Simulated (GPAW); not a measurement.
## Optical response of AgCl (Chlorargyrite)

Wanted: where AgCl (Chlorargyrite) starts to absorb, how strongly, and its refractive index. The cell comes from an older database entry, whose edges can differ from later determinations, mostly by under a per cent.

Calculated with GPAW 26.7.0; DFT, revPBE, plane-wave PAW (GPAW data sets), scalar-relativistic, RPA, optical limit.

The database entry behind the starting cell differs from later determinations by our own check (an axis about 1.4 % short against later determinations), so it need not match the best structure at ambient conditions.

## Step 1: The structure

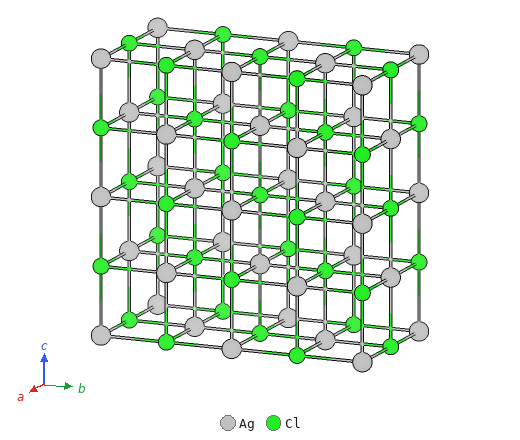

Start, viewed slightly off an axis; silver light grey, chlorine green. 1×2×2 cells are drawn. This picture shows the conventional cell, with its axes. Some periodic images of atoms are drawn too.

## Step 2: Ground state

First the ground state: is it a metal or has it a gap?

This step: DFT, revPBE, plane-wave PAW (GPAW data sets), scalar-relativistic, ground state (GPAW 26.7.0).

Contents of gs.py:

```python
from ase import Atoms
from ase.dft.bandgap import bandgap
from gpaw import GPAW, PW, FermiDirac

atoms = Atoms(['Ag', 'Cl'],
              cell=[[0.00000000, 2.73500000, 2.73500000],
                    [2.73500000, 0.00000000, 2.73500000],
                    [2.73500000, 2.73500000, 0.00000000]],
              scaled_positions=[[0.00000000, 0.00000000, 0.00000000],
                                [0.50000000, 0.50000000, 0.50000000]],
              pbc=[True, True, True])
atoms.calc = GPAW(mode=PW(500), xc='revPBE', kpts={'size': (7, 7, 7), 'gamma': True},
                  occupations=FermiDirac(0.05), maxiter=150, txt='gs.txt')
print('energy (eV)', atoms.get_potential_energy())
print('Fermi level (eV)', atoms.calc.get_fermi_level())
print('valence electrons', atoms.calc.get_number_of_electrons())
print('gap (eV)', bandgap(atoms.calc, output=None)[0])
print('direct gap (eV)', bandgap(atoms.calc, direct=True, output=None)[0])
atoms.calc.write('gs.gpw')
```

The run is started by

```bash
$ OMP_NUM_THREADS=1 python gs.py
```

Numbers of over 12 decimals in the logs are rounded to 6 here.

Output:

```text
__  _  _
 | _ |_)|_||  |
 |__||  | ||/\| - 26.7.0

Versions:
  Python: 3.12.14
  ASE:    3.29.0
  Numpy:  2.5.5
  Scipy:  1.18.1
  Libxc:  7.0.0

Input parameters:
  mode=PW(ecut=500.0),
  kpts=MonkhorstPack(size=(7, 7, 7), gamma=True),
  maxiter=150,
  occupations=Occupations(name='fermi-dirac', width=0.05, fixmagmom=False),
  xc=XC(name='revPBE')

Diagonalizing LCAO Hamiltonian
Converting LCAO to pw mode

                Cl

       Ag

Atoms  # Å, Bohr magnetons
|   | symbol |        x |        y |        z |    initial magnetic moments |
| 0 |     Ag | 0.000000 | 0.000000 | 0.000000 | ( 0.0000,  0.0000,  0.0000) |
| 1 |     Cl | 2.735000 | 2.735000 | 2.735000 | ( 0.0000,  0.0000,  0.0000) |

Unit cell  # Å
| periodic |        x |        y |        z |  lengths |    angles |
|      yes | 0.000000 | 2.735000 | 2.735000 | 3.867874 | 60.000000 |
|      yes | 2.735000 | 0.000000 | 2.735000 | 3.867874 | 60.000000 |
|      yes | 2.735000 | 2.735000 | 0.000000 | 3.867874 | 60.000000 |

Number of symmetries: 48
Symmetry operations  # r_c * U_cc + t_c -> r_c
|    | kind |            matrix            |
|  0 |  σ   |  1, 0, 0,  1, 0,-1,  1,-1, 0 |
|  1 |  C2  |  1, 0, 0,  1,-1, 0,  1, 0,-1 |
|  2 |  E   |  1, 0, 0,  0, 1, 0,  0, 0, 1 |
|  3 |  σ   |  1, 0, 0,  0, 0, 1,  0, 1, 0 |
|  4 |  C4  |  1, 0,-1,  1, 0, 0,  1,-1, 0 |
|  5 |  S6  |  1, 0,-1,  1,-1, 0,  1, 0, 0 |
|  6 |  σ   |  1, 0,-1,  0, 1,-1,  0, 0,-1 |
|  7 |  C3  |  1, 0,-1,  0, 0,-1,  0, 1,-1 |
|  8 |  S6  |  1,-1, 0,  1, 0, 0,  1, 0,-1 |
|  9 |  C4  |  1,-1, 0,  1, 0,-1,  1, 0, 0 |
| 10 |  C3  |  1,-1, 0,  0,-1, 1,  0,-1, 0 |
| 11 |  σ   |  1,-1, 0,  0,-1, 0,  0,-1, 1 |
| 12 |  σ   |  0, 1, 0,  1, 0, 0,  0, 0, 1 |
| 13 |  C4  |  0, 1, 0,  0, 1,-1, -1, 1, 0 |
| 14 |  C3  |  0, 1, 0,  0, 0, 1,  1, 0, 0 |
| 15 |  S6  |  0, 1, 0, -1, 1, 0,  0, 1,-1 |
| 16 |  C2  |  0, 1,-1,  1, 0,-1,  0, 0,-1 |
| 17 |  σ   |  0, 1,-1,  0, 1, 0, -1, 1, 0 |
| 18 |  S4  |  0, 1,-1,  0, 0,-1,  1, 0,-1 |
| 19 |  C4  |  0, 1,-1, -1, 1, 0,  0, 1, 0 |
| 20 |  C3  |  0, 0, 1,  1, 0, 0,  0, 1, 0 |
| 21 |  σ   |  0, 0, 1,  0, 1, 0,  1, 0, 0 |
| 22 |  S6  |  0, 0, 1,  0,-1, 1, -1, 0, 1 |
| 23 |  C4  |  0, 0, 1, -1, 0, 1,  0,-1, 1 |
| 24 |  S4  |  0, 0,-1,  1, 0,-1,  0, 1,-1 |
| 25 |  C3  |  0, 0,-1,  0, 1,-1,  1, 0,-1 |
| 26 |  C2  |  0, 0,-1,  0,-1, 0, -1, 0, 0 |
| 27 |  S6  |  0, 0,-1, -1, 0, 0,  0,-1, 0 |
| 28 |  S4  |  0,-1, 1,  1,-1, 0,  0,-1, 0 |
| 29 |  C4  |  0,-1, 1,  0, 0, 1, -1, 0, 1 |
| 30 |  C2  |  0,-1, 1,  0,-1, 0,  1,-1, 0 |
| 31 |  σ   |  0,-1, 1, -1, 0, 1,  0, 0, 1 |
| 32 |  C3  |  0,-1, 0,  1,-1, 0,  0,-1, 1 |
| 33 |  S6  |  0,-1, 0,  0, 0,-1, -1, 0, 0 |
| 34 |  S4  |  0,-1, 0,  0,-1, 1,  1,-1, 0 |
| 35 |  C2  |  0,-1, 0, -1, 0, 0,  0, 0,-1 |
| 36 |  C2  | -1, 1, 0,  0, 1, 0,  0, 1,-1 |
| 37 |  S6  | -1, 1, 0,  0, 1,-1,  0, 1, 0 |
| 38 |  S4  | -1, 1, 0, -1, 0, 1, -1, 0, 0 |
| 39 |  C3  | -1, 1, 0, -1, 0, 0, -1, 0, 1 |
| 40 |  S6  | -1, 0, 1,  0, 0, 1,  0,-1, 1 |
| 41 |  C2  | -1, 0, 1,  0,-1, 1,  0, 0, 1 |
| 42 |  C3  | -1, 0, 1, -1, 1, 0, -1, 0, 0 |
| 43 |  S4  | -1, 0, 1, -1, 0, 0, -1, 1, 0 |
| 44 |  C2  | -1, 0, 0,  0, 0,-1,  0,-1, 0 |
| 45 |  i   | -1, 0, 0,  0,-1, 0,  0, 0,-1 |
| 46 |  σ   | -1, 0, 0, -1, 1, 0, -1, 0, 1 |
| 47 |  C2  | -1, 0, 0, -1, 0, 1, -1, 1, 0 |

BZ-sampling:
  Number of BZ points: 343
  Number of IBZ points: 20

  Monkhorst-Pack size: [7, 7, 7]
  Monkhorst-Pack shift: [0, 0, 0]

K-points  # in reciprocal-cell coordinates
|     |                                coordinates |     weight |
|   0 | (  0.00000000,   0.00000000,   0.00000000) | 0.00291545 |
|   1 | (  0.14285714,   0.14285714,   0.00000000) | 0.01749271 |
|   2 | (  0.14285714,   0.14285714,   0.14285714) | 0.02332362 |
|   3 | (  0.28571429,   0.14285714,   0.14285714) | 0.03498542 |
|   4 | (  0.28571429,   0.28571429,   0.00000000) | 0.01749271 |
|   5 | (  0.28571429,   0.28571429,   0.14285714) | 0.06997085 |
|   6 | (  0.28571429,   0.28571429,   0.28571429) | 0.02332362 |
|   7 | (  0.42857143,  -0.28571429,  -0.28571429) | 0.03498542 |
|   8 | (  0.42857143,   0.28571429,  -0.42857143) | 0.13994169 |
|   9 | (  0.42857143,   0.28571429,  -0.28571429) | 0.06997085 |
| ... |                                            |            |
|  19 | (  0.42857143,   0.42857143,   0.42857143) | 0.02332362 |

Plane wave coefficients: 1051
Cutoff: 500.0 eV

Spin-components: 1 (collinear spins)
Bands:           16
Projectors:      11
Spin-degeneracy: 2
Datatype:        complex128

Parallelization:
  kpt:    1
  domain: 1
  band:   1

Density:
  Valence electrons: 24.0
  Components: 1
  Grid points: [20 20 20]
  Charge: 0.0  # |e|

Potential:
  Grid points: [20 20 20]

species:
  Ag:
    name:    Silver
    id:
    Z:       47.0
    valence: 17
    core:    30
    charge:  0.0  # [|e|]
    compensation charges:
      type: gauss
      rc: 0.40  # [Å]
      lmax: 2
    cutoffs:
      filter: 2.35  # [Å]
      core: 2.19  # [Å]
    projectors
    | kind |    occ | energy [eV] | rcut [Å] |
    |   5s |  1.000 |      -4.283 |    1.286 |
    |   4p |  6.000 |     -58.516 |    1.328 |
    |   5p |  0.000 |      -0.712 |    1.328 |
    |   4d | 10.000 |      -7.382 |    1.180 |
    |    s |        |      22.929 |    1.286 |
    |    d |        |      19.829 |    1.180 |

    Using partial waves for Ag as LCAO basis

  Cl:
    name:    Chlorine
    id:
    Z:       17.0
    valence: 7
    core:    10
    charge:  0.0  # [|e|]
    compensation charges:
      type: gauss
      rc: 0.25  # [Å]
      lmax: 2
    cutoffs:
      filter: 1.40  # [Å]
      core: 1.49  # [Å]
    projectors
    | kind |    occ | energy [eV] | rcut [Å] |
    |   3s |  2.000 |     -20.668 |    0.794 |
    |   3p |  5.000 |      -8.559 |    0.794 |
    |    s |        |       6.544 |    0.794 |
    |    p |        |      18.652 |    0.794 |
    |    d |        |       0.000 |    0.794 |

    Using partial waves for Cl as LCAO basis

Reference energy: -157161.801148  # eV

eigensolver:
  PPCG
  Converge bands: occupied
  niter=2

density mixing:
  MSR1-Mixer
  Pratt-step length: 0.05
  Maximum mixing coefficient: 0.75
  Old densities: 10
  SVD Regularization: 0.005
  Good broyden scale: 1.0
  Trust region scale: 1.0
  Backstep threshold: 4.0
  History deletion threshold: 6.0
  Fourier metric: weight=20.0, sigma=0.015

occupation numbers:
  Fermi-Dirac:
    width: 0.0500  # eV

poisson solver:
  ecut: 4000.0  # eV

xc functional:
  name: revPBE with 2 nearest neighbor stencil

convergence criteria:
- Maximum [total energy] change in last 3 cyles: 0.0005 eV / valence electron
- Maximum integral of absolute [dens]ity change: 0.0001 electrons / valence electron
- Maximum integral of absolute [eigenst]ate change: 4e-08 eV^2 / valence electron
maximum number of iterations: 150

SCF iterations
|iter     |      energy | eigst |  dens |
|iter:   1||   -4.938863 | -0.51 |       |
|iter:   2||   -4.909929 | -2.08 | -1.53 |
|iter:   3||   -4.785392 | -1.88 | -1.57 |
|iter:   4||   -4.785646 | -3.64 | -2.09 |
|iter:   5||   -4.786049c| -4.29 | -2.48 |
|iter:   6||   -4.786075c| -5.83 | -3.51 |
|iter:   7||   -4.786082c| -6.64 | -3.82 |
|iter:   8||   -4.786082c| -7.55c| -4.53c|

Converged in 8 steps
SCF loop duration: 3.325 s (0.416 s/step)
Energy contributions relative to reference atoms: (reference = -157161.801148)

Energy contributions:
  Kinetic:          15.741932
  Coulomb:         -14.542805
  Zero:              0.042563
  External:          0.000000
  Xc:               -6.027773
  Entropy:          -0.000001
  Spinorbit:         0.000000
  ----------------------------
  Free energy:      -4.786083
  Extrapolated:     -4.786082

dipole moment: (-16.628811, -16.628811, -16.628811)  # |e|*Ang

Fermi level: 5.225
Eigenvalues  # (at kpt = [0.000, 0.000, 0.000])
| band index |      eig [eV] | occ [0-2] |
|          0 |       -48.707 |     2.000 |
|        ... |               |           |
|          4 |         2.070 |     2.000 |
|          5 |         2.070 |     2.000 |
|          6 |         2.070 |     2.000 |
|          7 |         2.114 |     2.000 |
|          8 |         2.114 |     2.000 |
|          9 |         2.148 |     2.000 |
|         10 |         2.148 |     2.000 |
|         11 |         2.148 |     2.000 |
|         12 |         5.679 |     0.000 |
|         13 |        15.393 |     0.000 |
|         14 |        15.393 |     0.000 |
|         15 |        15.393 |     0.000 |

Gap: 1.089 eV
Transition (v -> c):
  (s=0, k=19, n=11, [0.43, 0.43, 0.43]) -> (s=0, k=0, n=12, [0.00, 0.00, 0.00])
Direct/indirect transitions are different
Direct gap: 3.477 eV
Transition at: (s=0, k=2, n=11, [0.14, 0.14, 0.14])

--- standard output ---
energy (eV) -4.786082
Fermi level (eV) 5.224726
valence electrons 24.0
gap (eV) 1.089418
direct gap (eV) 3.476605
```

It took 4.7 s on 1 thread of Arm Neoverse V2, shared host; peak memory 0.14 GiB.

This step gave:

```
energy                 : -4.786 eV
Fermi energy           : 5.225 eV
gap on the k-mesh      : 1.089 eV
direct gap on the mesh : 3.477 eV
electrons              : 24
```

There is a gap, 1.09 eV on this mesh (points off the mesh can give less), so no carriers' term is needed.

## Step 3: Bands for the response

The response needs many more empty bands than the density does.

This step: DFT, revPBE, plane-wave PAW (GPAW data sets), scalar-relativistic, bands at fixed density (GPAW 26.7.0).

Contents of nscf.py:

```python
from ase.dft.bandgap import bandgap
from gpaw import GPAW, FermiDirac

calc = GPAW('gs.gpw').fixed_density(kpts={'size': (10, 10, 10), 'gamma': True}, nbands=40, convergence={'bands': 34},
                                    occupations=FermiDirac(0.001), txt='nscf.txt')
print('gap (eV)', bandgap(calc, output=None)[0])
print('direct gap (eV)', bandgap(calc, direct=True, output=None)[0])
print('top band over the Fermi level (eV)', min(calc.get_eigenvalues(kpt=k)[33] for k in range(len(calc.get_ibz_k_points()))) - calc.get_fermi_level())
calc.write('full.gpw', mode='all')
```

The run is started by

```bash
$ OMP_NUM_THREADS=1 python nscf.py
```

Output:

```text
Diagonalizing LCAO Hamiltonian
Converting LCAO to pw mode
convergence criteria:
- Maximum integral of absolute [eigenst]ate change: 4e-08 eV^2 / valence electron
maximum number of iterations: 150

SCF iterations
|iter     |      energy | eigst |  dens |
|iter:   1||             | +3.33 |       |
|iter:   2||             | +1.74 |       |
|iter:   3||             | +0.62 |       |
|iter:   4||             | -0.50 |       |
|iter:   5||             | -1.52 |       |
|iter:   6||             | -2.41 |       |
|iter:   7||             | -3.29 |       |
|iter:   8||             | -4.20 |       |
|iter:   9||             | -5.13 |       |
|iter:  10||             | -6.02 |       |
|iter:  11||             | -6.83 |       |
|iter:  12||             | -7.38 |       |
|iter:  13||             | -7.96c|       |
SCF steps: 13
  __  _  _
 | _ |_)|_||  |
 |__||  | ||/\| - 26.7.0

Versions:
  Python: 3.12.14
  ASE:    3.29.0
  Numpy:  2.5.5
  Scipy:  1.18.1
  Libxc:  7.0.0

Input parameters:
  mode=PW(ecut=500.0),
  convergence={'bands': 34},
  gpts=array([20, 20, 20]),
  kpts=MonkhorstPack(size=(10, 10, 10), gamma=True),
  maxiter=150,
  nbands=40,
  occupations=Occupations(name='fermi-dirac', width=0.001, fixmagmom=False),
  parallel={},
  xc=XC(name='revPBE')

--- standard output ---
gap (eV) 1.007235
direct gap (eV) 3.357137
top band over the Fermi level (eV) 30.748360
```

Elapsed: 29 s, on 1 thread; peak memory 0.18 GiB.

Numbers from this step:

| Quantity | Value |
| --- | --- |
| gap on the k-mesh | 1.007 eV |
| direct gap on the mesh | 3.357 eV |

[end of part 1 of 2]

[Machine, clock and banner lines and Python warnings are left out of the logs.]

[Logs are printed without paths, hosts, clocks, repeated set-up lines and the standing remarks that a program may print on its own settings, such as how far it seeks lower states.]

[Hosts, paths, dates, database ids (printed as entryN), source tags and the programs' standing remarks are cut or masked in the printed files.]
